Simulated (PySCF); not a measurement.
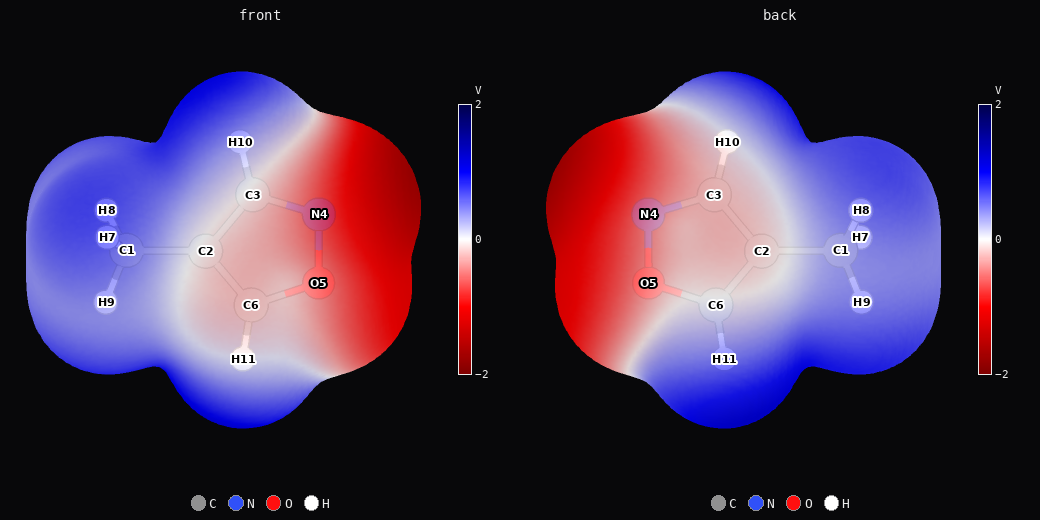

C₄H₅NO (SMILES Cc1cnoc1). The electrostatic potential painted on the density surface at 0.001 e/bohr³, seen from the front and from behind; the colour scale runs from red (negative) to blue (positive).

Geometry: GFN2-xTB.

Theory: PBE0/pcSseg-1, SCF density, gas phase, non-relativistic in PySCF.

```xyz
11

C    -1.5029    0.1281   -0.0619
C    -0.0263   -0.0201    0.0038
C     0.9641    0.9426   -0.3253
N     2.1621    0.4657   -0.1448
O     2.0258   -0.8010    0.2998
C     0.7238   -1.0944    0.3896
H    -1.8274    0.9517    0.5725
H    -1.8159    0.3465   -1.0821
H    -1.9908   -0.7850    0.2687
H     0.8277    1.9445   -0.6788
H     0.4651   -2.0761    0.7326
```

Question: Where is the surface potential most negative and most positive?

Answer: The most negative region (about −1.7 V) lies over N4, the most positive (about +1.2 V) over H11. N4 is a likely acceptor of a hydrogen bond.

Question: What dipole moment does the calculation give?

Answer: Its dipole moment is 3.43 D.

Time and hardware: the PBE0/pcSseg-1 NMR shielding run behind this (11 atoms in its input) took 9.4 s of wall time on one thread of Intel Xeon 6975P-C, with a peak memory of 0.57 GiB. The host was shared with other jobs.
